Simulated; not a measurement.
# Static equation of state of random wurtzite alloy of AlN and GaN (72 atoms)

The cell holds 72 atoms: 18 Ga, 36 N and 18 Al. Cell: a = 9.543 Å, b = 9.542 Å, c = 10.226 Å, α = 90.0°, β = 90.0°, γ = 120.0°. It derives from AlN (wurtzite) and GaN, repeated 3×3×2. The starting structure: Wurtzite AlN, 3 x 3 x 2 conventional cells, 18 of 36 Al sites given to Ga at random (x = 0.500), lattice by Vegard's rule (a = 3.151 Å, c = 5.083 Å); not relaxed, displaced by a Gaussian of 0.02 Å.

Calculated with an electronic-structure code: Kohn-Sham DFT, PBE, PAW (set soft_1), plane waves; cutoff 420 eV, Γ point, fixed occupations. Cell and atoms were relaxed first, to V0 = 11.200 Å³ an atom at a residual P0 = -0.002 GPa. The cell was then scaled evenly, and the atoms were relaxed at each volume.

| volume (Å³/atom) | pressure (GPa) |
| --- | --- |
| 10.080 | ? |
| 10.528 | 12.94 |
| 10.864 | 5.975 |
| 11.536 | -5.127 |
| 11.872 | -9.500 |

Task: Fit the third-order Birch–Murnaghan equation to the rows given and extrapolate to the withheld row.

Worked fit:

Take the Eulerian strain f = ½[(V0/V)^(2/3) − 1] and the normalised pressure F = (P − P0) / [3f(1 + 2f)^(5/2)]. The third-order Birch–Murnaghan equation is then the line F = B0 + (3/2)B0(B′ − 4) f, so u = f and v = F.

```
      u = f  v = F (GPa)
  0.0210562      184.782
  0.0102567      184.622
-0.00975667      183.940
 -0.0190505      183.137
```

With n = 4: mean u = 6.2644e-4, mean v = 184.120, Σ(u − ū)² = 0.0010051, Σ(u − ū)(v − v̄) = 0.039578. Slope b = 0.039578 / 0.0010051 = 39.377; intercept a = v̄ − b ū = 184.10.

So B0 = a = 184 GPa and B′ = 4 + 2b/(3a) = 4.14. At the withheld volume f = 0.03638, F = a + b f = 185.5 GPa, and P = P0 + 3f(1 + 2f)^(5/2) F.

Prediction at 10.080: 24.14 GPa. The run gave 24.06 GPa, so the fit is high by 0.073 GPa (0.30 % of the value).

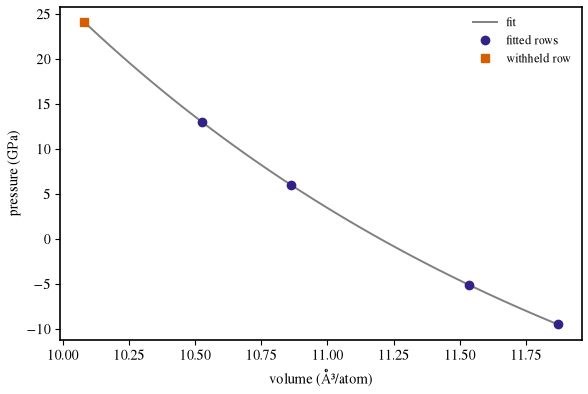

The fit, the rows that it rests on and the withheld row.

B′ = 4.1 lies in the range of 3 to 6 that is common for dense crystals. Among the rows given, the largest miss of the fit is at 11.872, by 0.011 GPa (0.032 % of the range of the table).

Limits: Static cells at zero temperature; the cell shape is held. The program notes that the SCF threshold of these relaxations is loose for the stress. Only the Γ point is sampled, in a cell whose shortest periodic width is 8 Å.

Wall times in the study that this comes from, which may hold more runs than are used here (PBE, AlGaN2, 72 atoms, k-mesh 1×1×1, cutoff 420 eV), all on 4 threads of Arm Neoverse V1, shared host:

| run | runs | wall time |
| --- | --- | --- |
| SCF and DOS | 1 | 14 s |
| relaxation of atoms | 5 | 17 to 25 s each |

[Logs are printed without paths, hosts, clocks, repeated set-up lines and the standing remarks that a program may print on its own settings, such as how far it seeks lower states.]

[Hosts, paths, dates, database ids (printed as entryN), source tags and the programs' standing remarks are cut or masked in the printed files.]
